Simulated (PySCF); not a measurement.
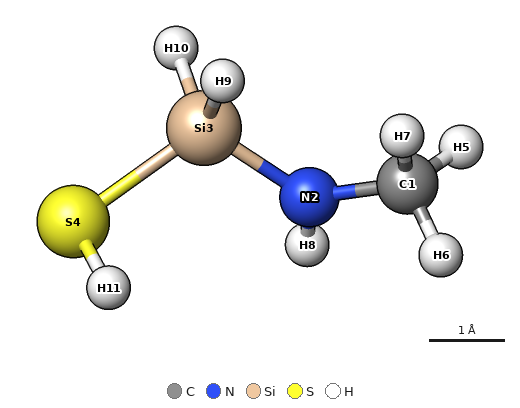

The structure as given in the input (ball-and-stick view, seen on its broad side; atoms are numbered from 1 in the order of the input). Bond lengths as drawn: C–H 1.10 to 1.11 Å, C–N 1.44 Å, H–N 1.01 Å, H–S 1.35 Å, H–Si 1.49 to 1.50 Å, N–Si 1.72 Å and S–Si 2.15 Å.

## CH7NSSi: one change and its effect

System: CH7NSSi, SMILES CN[SiH2]S.
Method of the first run: TDDFT PBE0/def2-TZVP, vertical, gas phase, core orbitals frozen in the response (PySCF 2.14.0).

The geometry comes from this level: PBE0-D3(BJ)/def2-SVP. Text and figures count atoms from 1; the logs count them from 0 in places.

### Input file, the first run
```
{"job": {"kind": "uv", "xc": "PBE0", "basis": "def2-TZVP"}, "charge": 0, "multiplicity": 1}
C     -1.498055     0.706399    -0.169225
N     -0.407061    -0.193477    -0.451945
Si     0.857195    -0.644419     0.624960
S      2.697819    -0.905570    -0.450396
H     -2.460397     0.190029     0.006163
H     -1.653379     1.433644    -0.985250
H     -1.275750     1.287205     0.739382
H     -0.502686    -0.714939    -1.316545
H      0.909701     0.436026     1.655275
H      0.728483    -1.967086     1.313972
H      2.679147     0.329705    -0.998734
```

The first line tells a small driver script what to run in PySCF; the rest is the geometry in Å.

Launched with:
```bash
OMP_NUM_THREADS=1 python <driver script> task.json out
```

Hardware: 1 CPU thread, shared host.

### Output (the first run)
```
coarse grid: 9736 points
cycle   1  E = -784.4509763692  dE =  1.382e-01  |g| = 3.906e-01  |ddm| = 2.315e+00
cycle   2  E = -784.4313016940  dE =  1.967e-02  |g| = 5.016e-01  |ddm| = 6.507e-01
cycle   3  E = -784.4859059552  dE = -5.460e-02  |g| = 6.487e-02  |ddm| = 3.674e-01
cycle   4  E = -784.4867207001  dE = -8.147e-04  |g| = 2.776e-02  |ddm| = 6.755e-02
cycle   5  E = -784.4868944740  dE = -1.738e-04  |g| = 3.836e-03  |ddm| = 2.347e-02
cycle   6  E = -784.4868974818  dE = -3.008e-06  |g| = 1.489e-03  |ddm| = 4.078e-03
final grid: 83480 points
cycle   7  E = -784.4817807286  dE = -2.917e-05  |g| = 8.035e-03  |ddm| = 2.640e-02
cycle   8  E = -784.4817720238  dE =  8.705e-06  |g| = 9.763e-03  |ddm| = 1.167e-02
cycle   9  E = -784.4817934035  dE = -2.138e-05  |g| = 1.324e-03  |ddm| = 7.082e-03
cycle  10  E = -784.4817937494  dE = -3.458e-07  |g| = 2.629e-04  |ddm| = 9.255e-04
cycle  11  E = -784.4817937644  dE = -1.506e-08  |g| = 4.605e-05  |ddm| = 1.671e-04
cycle  12  E = -784.4817937649  dE = -4.552e-10  |g| = 1.425e-05  |ddm| = 4.079e-05
converged SCF energy = -784.4817937649

Static polarisability (au): isotropic 65.564, principal 54.530 61.391 80.772

Singlet excitations
state   eV       nm        f      main configurations
  1   6.0997    203.3   0.00184   H->L+1 0.74, H->L 0.17
  2   6.1926    200.2   0.00737   H->L 0.45, H-1->L 0.28, H->L+1 0.16
  3   6.4042    193.6   0.03055   H->L+2 0.63, H->L 0.14, H-1->L 0.09
  4   6.5355    189.7   0.00716   H-1->L 0.47, H->L+2 0.23, H->L 0.22
  5   6.8581    180.8   0.03425   H-1->L+1 0.46, H-1->L+2 0.41
  6   7.0819    175.1   0.02395   H-1->L+2 0.43, H-1->L+1 0.34, H->L+3 0.13
  7   7.2867    170.2   0.04028   H->L+3 0.71, H-1->L+1 0.10
  8   7.6096    162.9   0.03001   H->L+4 0.71, H->L+5 0.12, H->L+3 0.09
  9   7.8648    157.6   0.02735   H->L+5 0.83, H->L+4 0.14
 10   8.0410    154.2   0.01755   H-1->L+3 0.49, H->L+6 0.14, H-1->L+5 0.10

Triplet excitations (Tamm-Dancoff, eV): 5.6949 5.7889 6.0040 6.2482
```

The second run used a changed input.

### The two runs side by side

```tsv
quantity	the first run	the second run
outcome	converged	converged
total energy (hartree)	−784.481794	−784.430543
HOMO (eV)	−6.86	−6.84
LUMO (eV)	0.60	−0.23
dipole moment (D)	2.16	2.15
lowest excitation (eV)	6.10	5.47
SCF iterations	12	12
strongest computed line (eV)	7.29	5.78
basis functions	178	163
wall time (shared host)	18 s	16 s
```

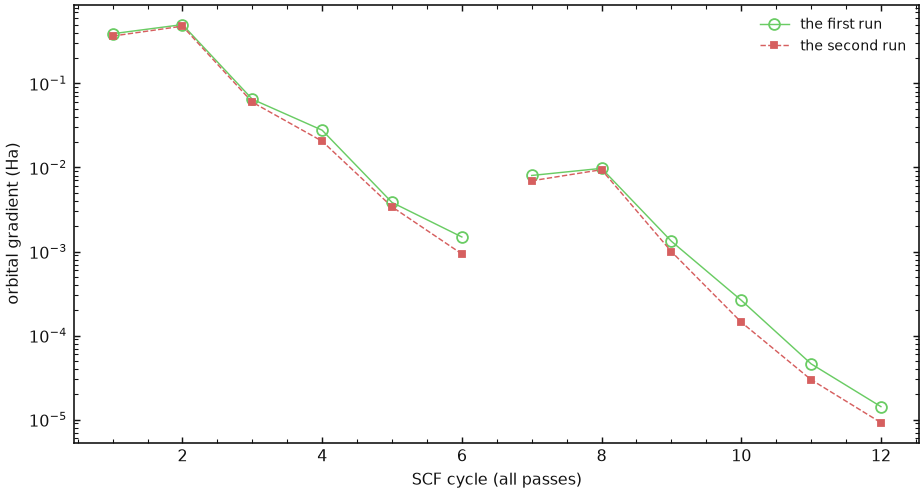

Convergence of the two runs: orbital gradient against the SCF cycle. A break in a curve parts two SCF passes (coarse and final grid). The first run takes 12 cycles in all, and the second run takes 12.

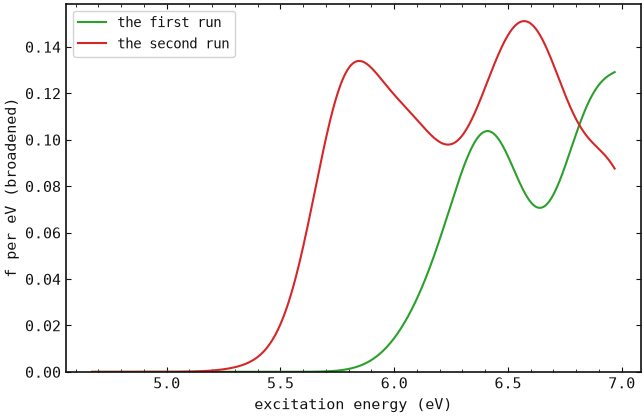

Absorption of the two runs from their computed states, each broadened by a Gaussian of 0.35 eV full width; the range ends where the shorter list of states ends.

What was changed in the input?

The change (lines with − go, lines with + come):
```diff
-"basis": "def2-TZVP"
+"basis": "aug-cc-pVDZ"
```

The total energy of the second run is 32.2 kcal/mol higher, which measures the change of settings and not a stability. The LUMO goes from 0.60 to −0.23 eV. The lowest excitation goes from 6.10 to 5.47 eV. The strongest computed line goes from 7.29 to 5.78 eV (the strongest in each run, whichever transition that is). Diffuse functions give room to the loosely bound empty orbitals, which lowers the LUMO. The number of SCF iterations is the same. The basis functions go from 178 to 163.

### Output (the second run)
```
coarse grid: 9736 points
cycle   1  E = -784.3828083449  dE =  1.853e-01  |g| = 3.665e-01  |ddm| = 6.476e+00
cycle   2  E = -784.3623935371  dE =  2.041e-02  |g| = 4.805e-01  |ddm| = 1.494e+00
cycle   3  E = -784.4166187186  dE = -5.423e-02  |g| = 5.982e-02  |ddm| = 7.730e-01
cycle   4  E = -784.4174312052  dE = -8.125e-04  |g| = 2.055e-02  |ddm| = 1.444e-01
cycle   5  E = -784.4175534620  dE = -1.223e-04  |g| = 3.401e-03  |ddm| = 4.886e-02
cycle   6  E = -784.4175567645  dE = -3.302e-06  |g| = 9.357e-04  |ddm| = 8.369e-03
final grid: 83480 points
cycle   7  E = -784.4305308052  dE = -1.349e-05  |g| = 6.940e-03  |ddm| = 9.120e-02
cycle   8  E = -784.4305207255  dE =  1.008e-05  |g| = 9.411e-03  |ddm| = 2.905e-02
cycle   9  E = -784.4305432329  dE = -2.251e-05  |g| = 9.975e-04  |ddm| = 1.583e-02
cycle  10  E = -784.4305434556  dE = -2.227e-07  |g| = 1.442e-04  |ddm| = 1.690e-03
cycle  11  E = -784.4305434604  dE = -4.781e-09  |g| = 2.983e-05  |ddm| = 3.040e-04
cycle  12  E = -784.4305434606  dE = -2.561e-10  |g| = 9.190e-06  |ddm| = 9.061e-05
converged SCF energy = -784.4305434606

Static polarisability (au): isotropic 72.346, principal 61.677 67.330 88.032

Singlet excitations
state   eV       nm        f      main configurations
  1   5.4717    226.6   0.00107   H->L 0.89
  2   5.7848    214.3   0.04101   H->L+1 0.86
  3   5.9920    206.9   0.01306   H->L+2 0.47, H-1->L 0.30
  4   6.1221    202.5   0.02291   H->L+2 0.39, H-1->L 0.35, H-1->L+1 0.15
  5   6.3751    194.5   0.01015   H->L+3 0.59, H->L+4 0.17, H-1->L+1 0.16
  6   6.4147    193.3   0.01217   H-1->L+1 0.39, H->L+4 0.15, H->L+5 0.15
  7   6.5331    189.8   0.01980   H->L+4 0.41, H->L+3 0.34
  8   6.6627    186.1   0.01004   H->L+5 0.64, H->L+4 0.19
  9   6.6736    185.8   0.02097   H-1->L+2 0.51, H-1->L 0.18, H-1->L+1 0.09
 10   6.9688    177.9   0.02821   H->L+6 0.63, H->L+7 0.25

Triplet excitations (Tamm-Dancoff, eV): 5.3223 5.5168 5.6687 5.8434
```

Hardware used for the timed runs behind this: one thread of Arm Neoverse V1. The machines were shared with other jobs.
